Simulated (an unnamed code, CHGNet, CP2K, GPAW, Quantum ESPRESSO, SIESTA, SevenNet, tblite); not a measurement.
# Running generalised stacking fault on (111) (glide set) of a GaP-AlP solid solution (72 atoms) with Quantum ESPRESSO

How do the settings of Quantum ESPRESSO change the result for generalised stacking fault on (111) (glide set) of a GaP-AlP solid solution (72 atoms)? A plane-wave run serves as the yardstick.

Calculated with Quantum ESPRESSO 7.5; the method is named at each step.

### 1. Set-up

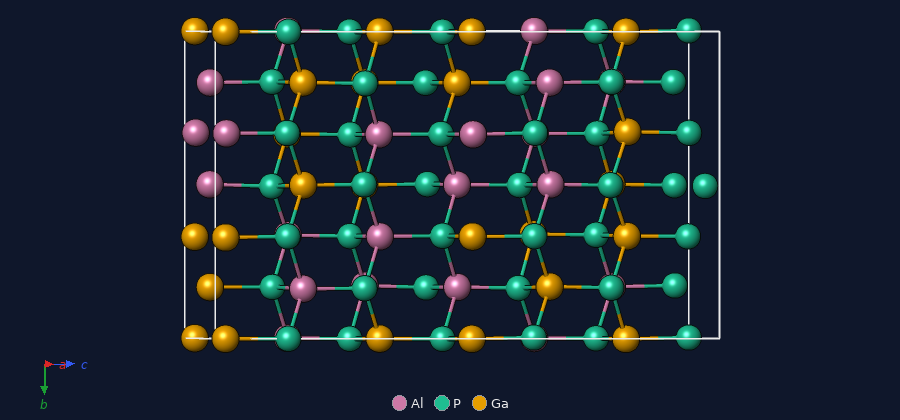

The starting structure, seen from the side, with the c axis across the page (aluminium pink, phosphorus teal, gallium orange). Bonds to atoms that aren't drawn are left out. Some periodic images of atoms are drawn too.

The cell holds 72 atoms: 18 Al, 36 P and 18 Ga. Its edges and angles: a = 6.683 Å, b = 11.576 Å, c = 19.136 Å, α = 90.0°, β = 86.7°, γ = 90.0°. Zinc-blende GaP lattice (a = 5.4569 Å, the value set for the mixture), cell with z along [111], 1 x 3 x 2 periods; the third cell vector is tilted by 0.167 of 1/2[11-2] and lengthened by 0.2 Å, so the cell holds one fault (glide set); displaced by a Gaussian of 0.01 Å; 18 of 36 Ga sites given to Al at random (lattice constant by Vegard's rule between GaP and AlP). Then every atom was moved at random, 0.02 Å r.m.s. a Cartesian component. The structure's axis is c.

The yardstick, on the same geometry:

- method: Kohn-Sham DFT, PBE, PAW, plane waves (unnamed code); cutoff 420 eV, Γ point, fermi-dirac smearing of 0.05 eV; PAW set soft_2
- r.m.s. force component: 0.5074 eV/Å
- longest force: 3.049 eV/Å
- pressure: 2.982 GPa
- gap (highest filled to lowest empty level): 0.4477 eV
- SCF cycles: 9
- time: 18 s on 4 threads of Arm Neoverse V1, shared host
- CPU time: 68 s

### 2. PBE, sssp-1.3.0-efficiency, 60/480 Ry

Method: Kohn-Sham DFT, PBE, SSSP efficiency 1.3.0 pseudopotentials, plane waves.

The input, pw.in:

```
&control
  calculation = 'scf'
  pseudo_dir = './pseudo'
  outdir = './tmp'
  disk_io = 'none'
  tprnfor = .true.
  tstress = .true.
/
&system
  ibrav = 0
  nat = 72
  ntyp = 3
  ecutwfc = 60
  ecutrho = 480
  nosym = .true.
  occupations = 'smearing'
  smearing = 'fd'
  degauss = 0.003675
/
&electrons
  conv_thr = 3.6e-07
  electron_maxstep = 100
  mixing_beta = 0.2
  mixing_mode = 'local-TF'
  diagonalization = 'david'
/
ATOMIC_SPECIES
Al 26.982 Al.upf
P 30.974 P.upf
Ga 69.723 Ga.upf
CELL_PARAMETERS angstrom
6.68331 0.00000 0.00000
0.00000 11.57583 0.00000
1.11391 0.00000 19.10326
ATOMIC_POSITIONS crystal
Al 0.49910 0.16668 0.02011
P 0.47777 0.16411 0.14422
Ga 0.80342 0.16585 0.18570
P 0.78771 0.16897 0.31006
Ga 0.00011 0.00010 0.02015
P 0.97238 0.00000 0.14651
Al 0.30306 0.99910 0.18587
P 0.28734 0.00170 0.30980
Ga 0.61005 0.00061 0.34969
P 0.59098 0.00153 0.47553
Al 0.49057 0.49816 0.02000
P 0.47810 0.50438 0.14357
Ga 0.79660 0.50009 0.18665
P 0.77956 0.49795 0.30842
Al 0.99762 0.33096 0.02221
P 0.97439 0.32984 0.14389
Ga 0.30155 0.33481 0.18468
P 0.27792 0.33676 0.31137
Al 0.60557 0.33542 0.34834
P 0.59145 0.33435 0.47246
Ga 0.11028 0.16777 0.35011
P 0.08762 0.16845 0.47257
Ga 0.41560 0.16816 0.51475
P 0.39430 0.16770 0.63720
Al 0.72261 0.16675 0.68013
P 0.69290 0.16470 0.80431
Ga 0.91377 0.00079 0.51403
P 0.89533 0.99653 0.63807
Al 0.21459 0.99992 0.68043
P 0.19913 0.00077 0.80403
Ga 0.52615 0.00216 0.84341
P 0.51067 0.99767 0.96888
Ga 0.49723 0.83269 0.02001
P 0.47533 0.83239 0.14494
Al 0.80134 0.83770 0.18623
P 0.78093 0.83610 0.30937
Ga 0.99427 0.67004 0.02057
P 0.97762 0.66651 0.14476
Al 0.30117 0.66438 0.18638
P 0.28696 0.66735 0.31024
Al 0.61156 0.66763 0.35007
P 0.58637 0.66579 0.47604
Ga 0.10714 0.50090 0.34978
P 0.08669 0.49862 0.47640
Al 0.41101 0.49992 0.51526
P 0.39642 0.50102 0.64000
Al 0.71901 0.49804 0.68201
P 0.69475 0.50111 0.80224
Al 0.91344 0.33481 0.51651
P 0.89345 0.32979 0.64062
Al 0.22041 0.33406 0.68137
P 0.19618 0.33348 0.80614
Ga 0.53031 0.32756 0.84609
P 0.51082 0.33121 0.96945
Al 0.02343 0.16575 0.84562
P 0.01115 0.16687 0.96868
[... 12 atom lines left out ...]
Ga 0.02225 0.49965 0.84545
P 0.99955 0.50288 0.97150
Al 0.02635 0.83360 0.84616
P 0.00762 0.82940 0.97197
K_POINTS gamma
```

Command:

```sh
> OMP_NUM_THREADS=1 mpirun -np 4 pw.x -in pw.in > output.txt
```

The log of the run:

```text
Program PWSCF
     gamma-point specific algorithms are used
     one sub-group per band group will be used
     scalapack distributed-memory algorithm (size of sub-group:  2*  2 procs)
     Parallelization info
     sticks:   dense  smooth     PW     G-vecs:    dense   smooth      PW
     Min        2635    1319    330               442711   156544   19564
     Max        2638    1322    332               442720   156547   19566
     Sum       10549    5285   1323              1770863   626183   78259
     bravais-lattice index     =            0
     lattice parameter (alat)  =      12.6296  a.u.
     unit-cell volume          =    9973.5056 (a.u.)^3
     number of atoms/cell      =           72
     number of atomic types    =            3
     number of electrons       =       468.00
     number of Kohn-Sham states=          281
     kinetic-energy cutoff     =      60.0000  Ry
     charge density cutoff     =     480.0000  Ry
     scf convergence threshold =      3.6E-07
     mixing beta               =       0.2000
     number of iterations used =            8  local-TF  mixing
     Exchange-correlation= SLA  PW   PBX  PBC
                           (   1   4   3   4   0   0   0)
     crystal axes: (cart. coord. in units of alat)
               a(1) = (   1.000000   0.000000   0.000000 )
               a(2) = (   0.000000   1.732050   0.000000 )
               a(3) = (   0.166670   0.000000   2.858353 )
     reciprocal axes: (cart. coord. in units 2 pi/alat)
               b(1) = (  1.000000  0.000000 -0.058310 )
               b(2) = (  0.000000  0.577350  0.000000 )
               b(3) = (  0.000000  0.000000  0.349852 )
     PseudoPot. # 1 for Al:
     Pseudo is Projector augmented-wave + core cor, Zval =  3.0
     PseudoPot. # 2 for P :
     Pseudo is Ultrasoft + core correction, Zval =  5.0
     PseudoPot. # 3 for Ga:
     Pseudo is Projector augmented-wave + core cor, Zval = 13.0
     atomic species   valence    mass     pseudopotential
     Al                3.00    26.98200     Al( 1.00)
     P                 5.00    30.97400     P ( 1.00)
     Ga               13.00    69.72300     Ga( 1.00)
     No symmetry found
   Cartesian axes
     number of k points=     1  Fermi-Dirac smearing, width (Ry)=  0.0037
                       cart. coord. in units 2pi/alat
        k(    1) = (   0.0000000   0.0000000   0.0000000), wk =   2.0000000
     Dense  grid:   885432 G-vectors     FFT dimensions: (  90, 160, 256)
     Smooth grid:   313092 G-vectors     FFT dimensions: (  64, 108, 180)
     Initial potential from superposition of free atoms
     starting charge     467.8998, renormalised to     468.0000
     Starting wfcs are  378 randomized atomic wfcs
     Self-consistent Calculation
     iteration #  1     ecut=    60.00 Ry     beta= 0.20
     Threshold (ethr) on eigenvalues was too large:
     Diagonalizing with lowered threshold
     total energy              =   -6221.44359333 Ry
     estimated scf accuracy    <       3.41439088 Ry
     iteration #  2     ecut=    60.00 Ry     beta= 0.20
     total energy              =   -6220.40661800 Ry
     estimated scf accuracy    <       2.50145789 Ry
     iteration #  3     ecut=    60.00 Ry     beta= 0.20
     total energy              =   -6220.96042940 Ry
     estimated scf accuracy    <       0.10246654 Ry
     iteration #  4     ecut=    60.00 Ry     beta= 0.20
     c_bands:  3 eigenvalues not converged
     total energy              =   -6221.31476472 Ry
     estimated scf accuracy    <       0.11039425 Ry
     iteration #  5     ecut=    60.00 Ry     beta= 0.20
     total energy              =   -6221.33037065 Ry
     estimated scf accuracy    <       0.10738749 Ry
     iteration #  6     ecut=    60.00 Ry     beta= 0.20
     total energy              =   -6221.33229939 Ry
     estimated scf accuracy    <       0.02616053 Ry
[...]
c_bands:  1 eigenvalues not converged
[...]
c_bands:  1 eigenvalues not converged
[...]
c_bands:  1 eigenvalues not converged
[...]
total energy              =   -6221.33603863 Ry
[...]
iteration # 38     ecut=    60.00 Ry     beta= 0.20
     total energy              =   -6221.33603865 Ry
     estimated scf accuracy    <       0.00000055 Ry
     iteration # 39     ecut=    60.00 Ry     beta= 0.20
     total energy              =   -6221.33603871 Ry
     estimated scf accuracy    <       0.00000040 Ry
     iteration # 40     ecut=    60.00 Ry     beta= 0.20
     End of self-consistent calculation
          k = 0.0000 0.0000 0.0000 ( 39130 PWs)   bands (ev):
    -8.8689  -8.7433  -8.7388  -8.7109  -8.6918  -8.6892  -8.6836  -8.6827
    -8.6778  -8.6668  -8.6609  -8.6458  -8.6326  -8.6267  -8.6229  -8.6214
    -8.6202  -8.6114  -8.6037  -8.6025  -8.6001  -8.5971  -8.5934  -8.5850
    -8.5733  -8.5636  -8.5585  -8.5583  -8.5565  -8.5527  -8.5454  -8.5436
    -8.5431  -8.5317  -8.5309  -8.5253  -8.5241  -8.5150  -8.5011  -8.4992
    -8.4942  -8.4848  -8.4818  -8.4631  -8.4529  -8.4450  -8.4438  -8.4337
[...]
9.1472   9.2377   9.2968   9.3288   9.3939   9.4646   9.5169   9.5378
     9.6532   9.7458   9.7714   9.7860   9.8463   9.9146   9.9525   9.9893
    10.0152  10.0466  10.0947  10.1367  10.1540  10.1909  10.2087  10.2413
    10.3468
     the Fermi energy is     7.2680 ev
!    total energy              =   -6221.33603870 Ry
     estimated scf accuracy    <       0.00000021 Ry
     smearing contrib. (-TS)   =      -0.00091957 Ry
     internal energy E=F+TS    =   -6221.33511912 Ry
     The total energy is F=E-TS. E is the sum of the following terms:
     one-electron contribution =   -2533.77218940 Ry
     hartree contribution      =    1609.79715901 Ry
     xc contribution           =    -892.85204754 Ry
     ewald contribution        =   -1775.82564555 Ry
     one-center paw contrib.   =   -2628.68239564 Ry
     convergence has been achieved in  40 iterations
     Forces acting on atoms (cartesian axes, Ry/au):
     atom    1 type  1   force =    -0.00316521   -0.02971391    0.05422458
     atom    2 type  2   force =     0.00116617    0.01358463   -0.00720447
     atom    3 type  3   force =    -0.01180278   -0.00202849    0.01552057
     atom    4 type  2   force =    -0.01248152   -0.00247221   -0.01317503
     atom    5 type  3   force =    -0.00198309   -0.00954087    0.05371280
     atom    6 type  2   force =     0.02701741    0.00311206   -0.02425638
[...]
atom   70 type  2   force =    -0.00026155   -0.03090679   -0.04936085
     atom   71 type  1   force =    -0.00895024   -0.01137812    0.00771876
     atom   72 type  2   force =     0.00282490    0.07697213   -0.09209068
     Total force =     0.292685     Total SCF correction =     0.001004
     Computing stress (Cartesian axis) and pressure
          total   stress  (Ry/bohr**3)                   (kbar)     P=       29.59
  -0.00019259  -0.00000596  -0.00002178          -28.33       -0.88       -3.20
  -0.00000596   0.00068095  -0.00000078           -0.88      100.17       -0.11
  -0.00002178  -0.00000078   0.00011518           -3.20       -0.11       16.94
     Message from routine punch:
     Nothing written, as per user request (disk_io='none')
```

Hardware: 4 MPI ranks of Arm Neoverse V1, shared host.

Banners, paths, timers and routine set-up lines are dropped from the logs unmarked, and long logs keep their key lines alone; longer cuts are marked.

Against the reference:

* r.m.s. force component: 0.512 eV/Å
* r.m.s. difference of force components: 6.147 meV/Å
* longest difference of force vectors: 38.34 meV/Å
* force difference over r.m.s. force: 1.212 %
* slope of forces against the reference's: 1.009
* correlation of force components: 1
* gap (highest filled to lowest empty level): 0.4491 eV
* gap difference: 0.0014 eV
* pressure: 2.959 GPa
* pressure difference: -0.023 GPa

Length of the force difference by element (eV/Å):

```csv
element,atoms,mean,most
Al,18,0.0041,0.014
Ga,18,0.008,0.028
P,36,0.011,0.038
```

Levels nearest the highest filled one (eV from it): -1.80, -1.75, -1.67, -1.56, -1.49, -1.46, -1.23, -1.19, -1.19, -0.78, -0.72, 0.00, 0.45, 0.62, 0.81, 0.89, 0.94, 0.99, 1.14, 1.21, 1.31, 1.35, 1.40, 1.44.

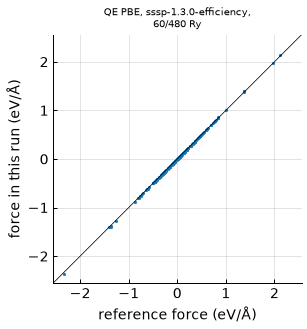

Force components against those of the reference; the line marks equality.

The surroundings of P72, which bears the longest force, nearest first, numbered as they follow in the input and with coordinates relative to it.

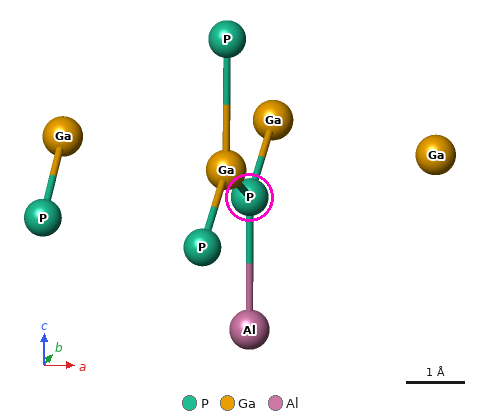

The atoms of the table, within 3.8 Å (arrows a, b, c point along x, y, z); some may hide others; the central atom is ringed.

```
atom      x      y      z  distance (Å)  bonds     Fx     Fy  Fz (eV/Å)
 P72   0.00   0.00   0.00          0.00      3   0.07   1.98      -2.37
Ga37  -0.04  -1.84   0.93          2.07      3  -0.04  -1.38       2.14
 Ga5   0.00   1.98   0.92          2.18      3  -0.05  -0.25       1.38
Al71  -0.01   0.05  -2.40          2.40      4  -0.23  -0.29       0.20
Ga33   3.33   0.04   0.92          3.45      3  -0.11  -0.16       1.39
Ga33  -3.36   0.04   0.92          3.48      3  -0.11  -0.16       1.39
 P70  -0.05  -3.78  -0.01          3.78      3  -0.01  -0.79      -1.27
 P38  -0.01  -1.89   3.30          3.80      4  -0.09   0.22       0.04
 P68  -3.31  -1.87  -0.09          3.80      3   0.17  -0.76      -0.88
```

Forces lie 1.2 % from the reference's.

### 3. PBE, sssp-1.3.0-efficiency, 25/200 Ry

Method: Kohn-Sham DFT, PBE, SSSP efficiency 1.3.0 pseudopotentials, plane waves.

pw.in: that of step 2 with these lines changed.

```diff
@@ -12,4 +12,4 @@
   ntyp = 3
-  ecutwfc = 60
-  ecutrho = 480
+  ecutwfc = 25
+  ecutrho = 200
   nosym = .true.
```

Command:

```sh
> OMP_NUM_THREADS=1 mpirun -np 2 pw.x -in pw.in > output.txt
```

The log of the run:

```text
[banner, memory and clock lines left out]
Program PWSCF
     gamma-point specific algorithms are used
     bravais-lattice index     =            0
     lattice parameter (alat)  =      12.6296  a.u.
     unit-cell volume          =    9973.5056 (a.u.)^3
[... lines left out ...]
     number of k points=     1  Fermi-Dirac smearing, width (Ry)=  0.0037
[... lines left out ...]
     total energy              =   -6220.61533030 Ry
[... lines left out ...]
     total energy              =   -6219.45590944 Ry
[... lines left out ...]
     total energy              =   -6219.94444918 Ry
[... lines left out ...]
     total energy              =   -6219.95556363 Ry
[... lines left out ...]
     total energy              =   -6219.95556378 Ry
[... lines left out ...]
     the Fermi energy is     7.3609 ev
!    total energy              =   -6219.95556390 Ry
[... lines left out ...]
     smearing contrib. (-TS)   =      -0.00043435 Ry
     internal energy E=F+TS    =   -6219.95512955 Ry
     The total energy is F=E-TS. E is the sum of the following terms:
     one-electron contribution =   -2525.08178440 Ry
     hartree contribution      =    1587.61577893 Ry
     xc contribution           =    -888.83036883 Ry
     ewald contribution        =   -1775.82564555 Ry
     one-center paw contrib.   =   -2617.83310969 Ry
     convergence has been achieved in  21 iterations
     Forces acting on atoms (cartesian axes, Ry/au):
     atom    1 type  1   force =    -0.00354479   -0.02948569    0.05464234
     atom    2 type  2   force =    -0.00868910   -0.00123681   -0.01980443
     atom    3 type  3   force =    -0.01341352   -0.00200748    0.01937977
[...]
atom   71 type  1   force =    -0.00979127   -0.01129495    0.00848224
     atom   72 type  2   force =     0.00392410    0.08569862   -0.12359647
     Total force =     0.358674     Total SCF correction =     0.001736
     Computing stress (Cartesian axis) and pressure
          total   stress  (Ry/bohr**3)                   (kbar)     P=       19.02
  -0.00030314  -0.00000865  -0.00002288          -44.59       -1.27       -3.37
  -0.00000865   0.00064600  -0.00000101           -1.27       95.03       -0.15
  -0.00002288  -0.00000101   0.00004510           -3.37       -0.15        6.63
     Message from routine punch:
     Nothing written, as per user request (disk_io='none')
```

Compared with the plane-wave run:

* r.m.s. force component: 0.6275 eV/Å
* r.m.s. difference of force components: 239.8 meV/Å
* longest difference of force vectors: 878.6 meV/Å
* force difference over r.m.s. force: 47.26 %
* slope of forces against the reference's: 1.153
* correlation of force components: 0.9323
* gap (highest filled to lowest empty level): 0.5418 eV
* gap difference: 0.0941 eV
* pressure: 1.902 GPa
* pressure difference: -1.08 GPa
* energy less the same-level run's: 260.9 meV/atom
* r.m.s. force difference from the same-level run: 235 meV/Å

This is a coarse setting, run to see what it loses.

Against the first run (1.2 %), the force difference from the reference is 47 % (21 SCF steps against 40): the cutoff matters here.

The difference per atom is largest on P (0.56 eV/Å on average, against 0.13 on Ga).

### 4. All runs compared

Differences are against the plane-wave reference, forces as r.m.s. over components; share is that over the reference's r.m.s. force, slope the least-squares factor from reference forces to these. Total energies of different programs have different zeros and aren't compared.

```
                                              run  Δ force, r.m.s. (meV/Å)  share (%)  slope  Δ pressure (GPa)  Δ gap (eV)  cores  CPU time  memory (GiB)
                                        reference                        -          -      -                 -           -      4      68 s           1.6
         QE PBE, sssp-1.3.0-efficiency, 60/480 Ry                     6.15       1.21  1.009            -0.023      0.0014      4         -             -
QE PBE, sssp-1.3.0-efficiency, 25/200 Ry (coarse)                      240       47.3  1.153             -1.08      0.0941      2         -             -
```

Rows marked coarse were listed beforehand as settings not expected to be converged; some can still land near the reference.

CPU time is summed over cores on a shared host, where runs went side by side, so it is rough.

Within one program, basis, potentials and functional, energies share a zero. Each run against its twin at the usual cutoff or grid and solver:

| run | twin | Δ energy (meV/atom) | Δ force, r.m.s. (meV/Å) |
| --- | --- | --- | --- |
| QE PBE, sssp-1.3.0-efficiency, 25/200 Ry | sssp-1.3.0-efficiency, 60/480 Ry | 261 | 235 |

### 5. Outcome

```yaml
nearest_in_forces: QE PBE, sssp-1.3.0-efficiency, 60/480 Ry, 1.2 %
```

What this shows: PBE on plane waves or a grid with other potentials, cutoffs or grids, coarse settings apart, differs from the reference by 1.2 % (QE PBE, sssp-1.3.0-efficiency, 60/480 Ry) of the r.m.s. force; this holds the reference's own error, so differences of a few per cent don't tell which side is nearer the exact PBE result (QE's 60 Ry are 816 eV, against the reference's 420 eV). Runs with settings chosen to be coarse differ by 47 % (QE PBE, sssp-1.3.0-efficiency, 25/200 Ry), their programs' other errors included. At the same functional, gaps differ from the reference's 0.448 eV by between +0.00 and +0.09 eV. These are spacings on the run's k-points, which needn't hold the band edges. The reference's stress is far from hydrostatic: its diagonal is -2.8, 10.0, 1.7 GPa, compression counted positive. The host structure and its lattice constant were typed by rule, without a check against the phase diagram. The reference's pressure of 3.0 GPa belongs to a cell and atoms that aren't relaxed at this level. The electronic-structure runs sample only Γ, in a cell whose shortest periodic width is 7 Å.

[Also dropped from logs without a mark: logging warnings of Python, and SIESTA's first energy breakdown and zero terms.]

[Logs are printed without paths, hosts, clocks, repeated set-up lines and the standing remarks that a program may print on its own settings, such as how far it seeks lower states.]

[Hosts, paths, dates, database ids (printed as entryN), source tags and the programs' standing remarks are cut or masked in the printed files.]
